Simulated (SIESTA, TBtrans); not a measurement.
# 1 layer of hexagonal BN between Cu(111) leads, 3.2 Å off each face: electron transport, first of a series, part 3 of 4

How does the conductance change along a series of junctions, the first being 1 layer of hexagonal BN between Cu(111) leads, 3.2 Å off each face? The current runs along the third cell vector; the first and last atoms are layers of the leads.

SIESTA 5.4.2 and TBtrans 5.4.2; PBEsol, numerical atomic orbitals (DZP), PseudoDojo norm-conserving files converted to PSML; Green functions with half-infinite leads (the session's first sound run).

So far, transmission at the Fermi level: step 4 (T(E) at 0 V, 15 atoms, case layers 1) 0.0461; step 6 (16 atoms, case layers 2) 0.00245. Also open channels of the lead: step 4 0.802.

In doubt: a PseudoDojo file used here is known to give poor structures and forces, which bears on pressures, cells, forces and phonons.

### 8. Transmission at zero bias, 19 atoms, case layers 3

This step: PBEsol, numerical atomic orbitals (DZP), PseudoDojo norm-conserving files converted to PSML; Hamiltonian of the periodic cell between leads' self-energies (TBtrans 5.4.2).

TBT.fdf

```
TS.Voltage 0 eV
TBT.HS DEV.TSHS
%block TBT.k
  20 0 0 0.0
  0 20 0 0.0
  0 0 1 0.0
%endblock TBT.k
%block TBT.Contour.line
  from -1.02 eV to 1.02 eV
  delta 0.04 eV
  method mid-rule
%endblock TBT.Contour.line
TBT.T.Bulk true
TBT.DOS.Gf true
TBT.T.Eig 0
TBT.Elecs.Eta 0.0001 eV
%include DEV.fdf
```

Command:

```
> OMP_NUM_THREADS=1 mpirun -n 4 tbtrans TBT.fdf > s2.tbt0.out
```

Output:

```text
[set-up: chosen lines alone; mixer, timer, moment and ruler lines and repeats of a warning are left out throughout]
                           *  WELCOME TO TBtrans  *
reinit: Reading from file TBT.fdf
reinit: System Label: DEV
tbt: Number of transport k-points = 202
tbt: Electronic temperature (reference)             =  300.0000 K
tbt: No applied bias
tbt:           >> Electrodes <<
tbt: >> Left
tbt:   Chemical shift                               =    0.000000 eV
tbt:   Electronic temperature                       =  300.000000 K
[...]
tbt:   Electronic temperature                       =  300.000000 K
tbt:   Electrode self-energy imaginary Eta          =  0.1000E-03 eV
ts:              >> TBtrans contour <<
 Left principal cell is perfect!
 Right principal cell is perfect!
Region (13): [A]-device
  [ 4 -- 16 ]
  [ 1 -- 3 ]
  [ 4 -- 6 ]
  [ 17 -- 19 ]
  [ 14 -- 16 ]
Region (5): [TRI] device region
tbt: [memory] sum of electrode and sparse: 5.813 MB
tbt: Estimated file size of DEV.TBT.nc: 12.901 MB
[...]
Currents (ensure entire Fermi function window):
Left -> Right, V [V] / I [A]:  0.00000     V /  0.00000     A
Left -> Right, V [V] / P [W]:  0.00000     V /  0.00000     W
```

The job ended after 59 s (4 MPI ranks of Arm Neoverse V2, shared host; peak memory 0.21 GiB).

One spin. Transmission against energy, zero at the Fermi level:

```
energy (eV)  transmission
     -1.000        1.0e-4
     -0.800        1.1e-4
     -0.600        1.1e-4
     -0.400        1.2e-4
     -0.200        1.3e-4
      0.000        1.4e-4
      0.200        1.4e-4
      0.400        1.8e-4
      0.560        2.0e-4
      0.600        1.9e-4
      0.800        1.8e-4
      0.880        1.9e-4
      1.000        1.8e-4
```

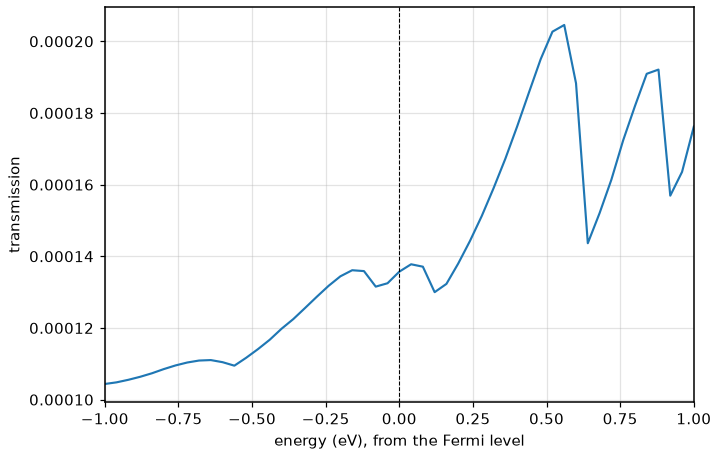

Transmission, plotted against energy.

The conductance is 1.4e-4 G0, 0.0029 times that of the case layers 1. Per area that is a resistance of 5.48 Ω µm².

### 9. Self-consistent junction, 0 V, 20 atoms, case layers 4

This step: PBEsol, numerical atomic orbitals (DZP), PseudoDojo norm-conserving files converted to PSML; periodic run of the junction (SIESTA 5.4.2).

System of this step: 4 layers of hexagonal BN between Cu(111) leads, 3.2 Å off each face. The cell holds 20 atoms: 12 Cu, 4 B and 4 N. Its edges and angles: a = 2.574 Å, b = 2.574 Å, c = 39.507 Å, α = 90.0°, β = 90.0°, γ = 60.0°. Regions: left electrode layer, 3 atoms (3 Cu); scattering region, 14 atoms (6 Cu, 4 B and 4 N); right electrode layer, 3 atoms (3 Cu). The structure's axis is c.

Changed here: layers 4.

DEV.fdf

```
SystemLabel DEV
NumberOfAtoms 20
NumberOfSpecies 3
%block ChemicalSpeciesLabel
  1 29 Cu
  2 5 B
  3 7 N
%endblock ChemicalSpeciesLabel
LatticeConstant 1.0 Ang
%block LatticeVectors
  2.573869 0.000000 0.000000
  1.286934 2.229036 0.000000
  0.000000 0.000000 39.507105
%endblock LatticeVectors
AtomicCoordinatesFormat Ang
%block AtomicCoordinatesAndAtomicSpecies
  0.000000 0.000000 1.050777 1
  1.286934 0.743012 3.152332 1
  2.573869 1.486024 5.253887 1
  0.000000 0.000000 7.355442 1
  1.286934 0.743012 9.456997 1
  2.573869 1.486024 11.558552 1
  2.573869 1.486024 14.758552 2
  0.000000 0.000000 14.758552 3
  0.000000 0.000000 18.088552 2
  2.573869 1.486024 18.088552 3
  2.573869 1.486024 21.418552 2
  0.000000 0.000000 21.418552 3
  0.000000 0.000000 24.748552 2
  2.573869 1.486024 24.748552 3
  0.000000 0.000000 27.948552 1
  1.286934 0.743012 30.050107 1
  2.573869 1.486024 32.151662 1
  0.000000 0.000000 34.253217 1
  1.286934 0.743012 36.354772 1
  2.573869 1.486024 38.456327 1
%endblock AtomicCoordinatesAndAtomicSpecies
XC.Functional GGA
XC.Authors PBEsol
PAO.BasisSize DZP
PAO.EnergyShift 0.01 Ry
PAO.SplitNorm 0.15
Mesh.Cutoff 300 Ry
ElectronicTemperature 300 K
Spin non-polarized
MaxSCFIterations 200
SCF.MustConverge true
SCF.DM.Tolerance 0.0001
SCF.H.Tolerance 0.001 eV
SCF.Mixer.Method Pulay
SCF.Mixer.Weight 0.05
SCF.Mixer.History 10
WriteMullikenPop 1
%block kgrid.MonkhorstPack
  10 0 0 0.0
  0 10 0 0.0
  0 0 2 0.0
%endblock kgrid.MonkhorstPack
%block TS.Elecs
  Left
  Right
%endblock TS.Elecs
%block TS.Elec.Left
  HS ELEC.TSHS
  DM-init bulk
  chemical-potential Left
  semi-inf-direction -A3
  electrode-position 1
  bulk true
  Eta 0.0001 eV
  Out-of-core true
  tbt.Out-of-core false
%endblock TS.Elec.Left
%block TS.Elec.Right
  HS ELEC.TSHS
  DM-init bulk
  chemical-potential Right
  semi-inf-direction +A3
  electrode-position end -1
  bulk true
  Eta 0.0001 eV
  Out-of-core true
  tbt.Out-of-core false
%endblock TS.Elec.Right
%block TS.ChemPots
  Left
  Right
%endblock TS.ChemPots
%block TS.ChemPot.Left
  mu V/2
  contour.eq
    begin
      C-Left
      T-Left
    end
%endblock TS.ChemPot.Left
%block TS.Contour.C-Left
  part circle
  from -130.0 eV + V/2 to -10 kT + V/2
  points 40
  method g-legendre
%endblock TS.Contour.C-Left
%block TS.Contour.T-Left
  part tail
  from prev to inf
  points 10
  method g-fermi
%endblock TS.Contour.T-Left
%block TS.ChemPot.Right
  mu -V/2
  contour.eq
    begin
      C-Right
      T-Right
    end
%endblock TS.ChemPot.Right
%block TS.Contour.C-Right
  part circle
  from -130.0 eV - V/2 to -10 kT - V/2
  points 40
  method g-legendre
%endblock TS.Contour.C-Right
%block TS.Contour.T-Right
  part tail
  from prev to inf
  points 10
  method g-fermi
%endblock TS.Contour.T-Right
TS.Elecs.Neglect.Principal true
TS.Contours.Eq.Pole 2.5 eV
%block TS.Contours.nEq
  neq
%endblock TS.Contours.nEq
%block TS.Contour.nEq.neq
  part line
  from -|V|/2 - 5 kT to |V|/2 + 5 kT
  delta 0.02 eV
  method mid-rule
%endblock TS.Contour.nEq.neq
Diag.ParallelOverK true
SaveElectrostaticPotential true
DM.UseSaveDM true
SolutionMethod diagon
TS.HS.Save true
```

Command:

```
> OMP_NUM_THREADS=1 mpirun -n 4 siesta DEV.fdf > s3.scf0.out
```

Output:

```text
[...]
initatomlists: Number of atoms, orbitals, and projectors:     20   332   280
siesta: k-grid: Number of k-points = 116
Attempting to read DM from file... Failed...
InitMesh: MESH = 24 x 24 x 432 = 248832
[...]
iscf     Eharris(eV)        E_KS(eV)     FreeEng(eV)     dDmax    Ef(eV) dHmax(eV)
[...]
scf:   31   -63301.766342   -63301.766342   -63301.775437  0.000044 -2.468203  0.001775
   scf:   32   -63301.766342   -63301.766342   -63301.775438  0.000032 -2.468277  0.001728
   scf:   33   -63301.766342   -63301.766342   -63301.775438  0.000051 -2.468354  0.001974
   scf:   34   -63301.766341   -63301.766342   -63301.775438  0.000038 -2.468436  0.000881
[...]
SCF Convergence by DM+H criterion
max |DM_out - DM_in|         :     0.0000383537
max |H_out - H_in|      (eV) :     0.0008805957
SCF cycle converged after 34 iterations
siesta:         Total =  -63301.766342
siesta:         Fermi =      -2.468436
Job completed
```

Run time: 2.6 min. Hardware: 4 MPI ranks; peak memory 0.95 GiB.

The potential energy less E_F, planar mean oscillates, so the rows of the table below give means over windows of 2 Å about each position, cut where the curve ends. Its first 14 maxima inside the range that stand out by 2 % of the span (Å: eV): 2.1: 0.316, 4.2: 0.330, 6.3: 0.358, 8.4: 0.359, 10.5: 0.194, 13.2: 3.65, 16.5: 3.62, 19.8: 3.62, 23.0: 3.62, 26.3: 3.65, 29.0: 0.194, 31.1: 0.359, 33.2: 0.358, 35.3: 0.330. Its first 14 minima: 1.1: -24.8, 3.2: -24.8, 5.3: -24.8, 7.4: -24.7, 9.5: -24.8, 11.6: -24.8, 14.7: -23.7, 18.0: -23.3, 21.4: -23.8, 24.8: -23.7, 28.0: -25.0, 30.1: -25.0, 32.2: -24.8, 34.3: -24.9.

Electrostatic, planar mean. Table of potential energy less E_F, planar mean by z; means over each step:

```
z (Å)  potential energy less E_F, planar mean (eV)
    0                                        -8.81
    2                                        -8.87
    4                                        -9.07
    6                                        -9.23
    8                                        -9.35
   10                                        -9.74
   12                                        -8.95
   14                                        -6.13
   16                                       -0.191
   18                                        -9.45
   20                                         1.20
   22                                        -7.71
   24                                        -6.24
   26                                       -0.253
   28                                        -10.0
   30                                        -10.1
   32                                        -9.94
   34                                        -9.99
   36                                        -9.92
   38                                        -9.75
```

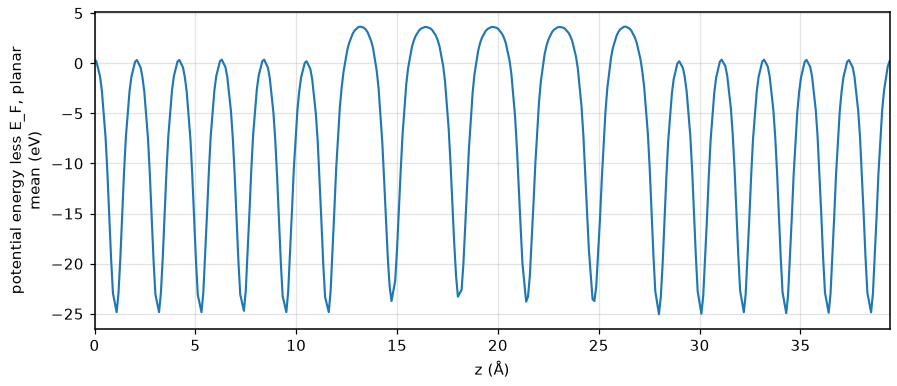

Potential energy less E_F, planar mean, plotted against z.

Counted from each run's Fermi level, the end layer's on-site energies lie 0.021 eV from those of the bulk electrode, a small step on average.

### 10. T(E) at 0 V, 20 atoms, case layers 4

This step: PBEsol, numerical atomic orbitals (DZP), PseudoDojo norm-conserving files converted to PSML; Hamiltonian of the periodic cell between leads' self-energies (TBtrans 5.4.2).

TBT.fdf is that of step 8.

Command:

```
> OMP_NUM_THREADS=1 mpirun -n 4 tbtrans TBT.fdf > s3.tbt0.out
```

Output:

```text
[set-up: chosen lines alone; mixer, timer, moment and ruler lines and repeats of a warning are left out throughout]
                           *  WELCOME TO TBtrans  *
reinit: Reading from file TBT.fdf
reinit: System Label: DEV
tbt: Number of transport k-points = 202
tbt: Electronic temperature (reference)             =  300.0000 K
tbt: No applied bias
tbt:           >> Electrodes <<
tbt: >> Left
tbt:   Chemical shift                               =    0.000000 eV
tbt:   Electronic temperature                       =  300.000000 K
[...]
tbt:   Electronic temperature                       =  300.000000 K
tbt:   Electrode self-energy imaginary Eta          =  0.1000E-03 eV
ts:              >> TBtrans contour <<
 Left principal cell is perfect!
 Right principal cell is perfect!
Region (14): [A]-device
  [ 4 -- 17 ]
  [ 1 -- 3 ]
  [ 4 -- 6 ]
  [ 18 -- 20 ]
  [ 15 -- 17 ]
Region (6): [TRI] device region
tbt: [memory] sum of electrode and sparse: 6.106 MB
tbt: Estimated file size of DEV.TBT.nc: 13.176 MB
[...]
Currents (ensure entire Fermi function window):
Left -> Right, V [V] / I [A]:  0.00000     V /  0.00000     A
Left -> Right, V [V] / P [W]:  0.00000     V /  0.00000     W
```

Wall time 60 s (4 MPI ranks); peak memory 0.22 GiB.

One spin. Transmission against energy, zero at the Fermi level:

```
energy (eV)  transmission
     -1.000        4.7e-6
     -0.880        4.9e-6
     -0.760        5.0e-6
     -0.640        5.2e-6
     -0.520        5.3e-6
     -0.400        5.8e-6
     -0.280        6.3e-6
     -0.160        6.8e-6
     -0.040        6.6e-6
      0.000        6.8e-6
      0.040        6.9e-6
      0.160        6.8e-6
      0.280        7.8e-6
      0.400        9.2e-6
      0.520        1.0e-5
      0.640        7.3e-6
      0.760        8.8e-6
      0.840        9.7e-6
      0.880        9.7e-6
      1.000        9.0e-6
```

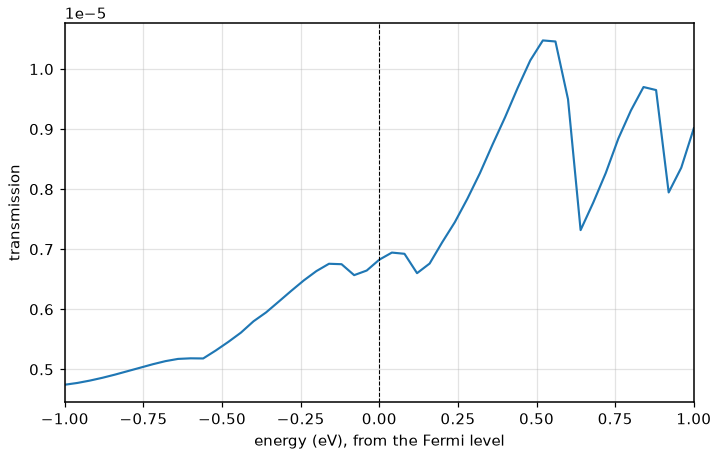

Transmission against energy.

The conductance is 6.8e-6 G0, 1.5e-4 times that of the case layers 1. Per area that is a resistance of 109 Ω µm².

### 11. The junction at zero bias, 23 atoms, case layers 5

This step: PBEsol, numerical atomic orbitals (DZP), PseudoDojo norm-conserving files converted to PSML; periodic run of the junction (SIESTA 5.4.2).

System of this step: 5 layers of hexagonal BN between Cu(111) leads, 3.2 Å off each face. The cell holds 23 atoms: 13 Cu, 5 B and 5 N. Cell: a = 2.574 Å, b = 2.574 Å, c = 44.939 Å, α = 90.0°, β = 90.0°, γ = 60.0°. Regions: left electrode layer, 3 atoms (3 Cu); scattering region, 17 atoms (7 Cu, 5 B and 5 N); right electrode layer, 3 atoms (3 Cu). The structure's axis is c.

Changed here: layers 5.

Changes to DEV.fdf since step 9:

```diff
@@ -1,3 +1,3 @@
 SystemLabel DEV
-NumberOfAtoms 20
+NumberOfAtoms 23
 NumberOfSpecies 3
@@ -12,3 +12,3 @@
   1.286934 2.229036 0.000000
-  0.000000 0.000000 39.507105
+  0.000000 0.000000 44.938660
 %endblock LatticeVectors
@@ -30,8 +30,11 @@
   2.573869 1.486024 24.748552 3
-  0.000000 0.000000 27.948552 1
-  1.286934 0.743012 30.050107 1
-  2.573869 1.486024 32.151662 1
-  0.000000 0.000000 34.253217 1
-  1.286934 0.743012 36.354772 1
-  2.573869 1.486024 38.456327 1
+  2.573869 1.486024 28.078552 2
+  0.000000 0.000000 28.078552 3
+  2.573869 1.486024 31.278552 1
+  0.000000 0.000000 33.380107 1
+  1.286934 0.743012 35.481662 1
+  2.573869 1.486024 37.583217 1
+  0.000000 0.000000 39.684772 1
+  1.286934 0.743012 41.786327 1
+  2.573869 1.486024 43.887882 1
 %endblock AtomicCoordinatesAndAtomicSpecies
```

Command:

```
> OMP_NUM_THREADS=1 mpirun -n 4 siesta DEV.fdf > s4.scf0.out
```

Output:

```text
[...]
initatomlists: Number of atoms, orbitals, and projectors:     23   377   314
siesta: k-grid: Number of k-points = 116
Attempting to read DM from file... Failed...
InitMesh: MESH = 24 x 24 x 480 = 276480
[...]
iscf     Eharris(eV)        E_KS(eV)     FreeEng(eV)     dDmax    Ef(eV) dHmax(eV)
[...]
scf:   34   -68819.235535   -68819.235534   -68819.244637  0.000050 -2.539710  0.001703
   scf:   35   -68819.235535   -68819.235535   -68819.244637  0.000025 -2.539890  0.001724
   scf:   36   -68819.235535   -68819.235535   -68819.244637  0.000013 -2.539799  0.001069
   scf:   37   -68819.235535   -68819.235535   -68819.244637  0.000022 -2.539818  0.000673
[...]
SCF Convergence by DM+H criterion
max |DM_out - DM_in|         :     0.0000220786
max |H_out - H_in|      (eV) :     0.0006726000
SCF cycle converged after 37 iterations
siesta:         Total =  -68819.235535
siesta:         Fermi =      -2.539818
Job completed
```

Elapsed: 4 min, on 4 MPI ranks; peak memory 1 GiB.

The potential energy less E_F, planar mean oscillates, so the rows of the table below give means over windows of 2.5 Å about each position, cut where the curve ends. Its first 14 maxima inside the range that stand out by 2 % of the span (Å: eV): 2.1: 0.273, 4.2: 0.293, 6.3: 0.266, 8.4: 0.336, 10.5: 0.164, 13.2: 3.60, 16.4: 3.56, 19.8: 3.56, 23.1: 3.56, 26.4: 3.56, 29.7: 3.59, 32.4: 0.0770, 34.5: 0.334, 36.6: 0.170. Its first 14 minima: 1.0: -25.1, 3.2: -25.0, 5.2: -25.1, 7.3: -24.7, 9.5: -25.2, 11.5: -25.0, 14.7: -23.5, 18.2: -23.3, 21.4: -23.8, 24.7: -23.8, 28.1: -23.9, 31.4: -24.4, 33.4: -25.0, 35.4: -24.1.

Electrostatic, planar mean. Potential energy less E_F, planar mean against z; means over each step:

```
z (Å)  potential energy less E_F, planar mean (eV)
  0.0                                        -11.7
  2.5                                        -10.0
  5.0                                        -8.33
  7.5                                        -8.13
 10.0                                        -9.41
 12.5                                        -5.16
 15.0                                        -7.06
 17.5                                        -6.54
 20.0                                       -0.752
 22.5                                        -3.73
 25.0                                        -7.05
 27.5                                        -6.56
 30.0                                        -2.32
 32.5                                        -11.4
 35.0                                        -9.04
 37.5                                        -8.15
 40.0                                        -8.48
 42.5                                        -10.4
```

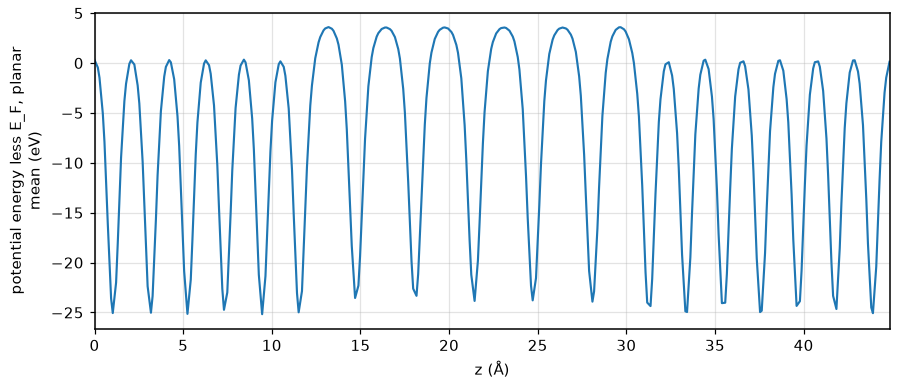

Potential energy less E_F, planar mean against z.

Counted from each run's Fermi level, the end layer's on-site energies lie 0.0078 eV from those of the bulk electrode, a small step on average.

(Continued in part 4 of 4.)

[Logs are printed without paths, hosts, clocks, repeated set-up lines and the standing remarks that a program may print on its own settings, such as how far it seeks lower states.]

[Hosts, paths, dates, database ids (printed as entryN), source tags and the programs' standing remarks are cut or masked in the printed files.]

[The hand estimate by Mott's formula is printed only where it lies within 25 % of the full integral.]
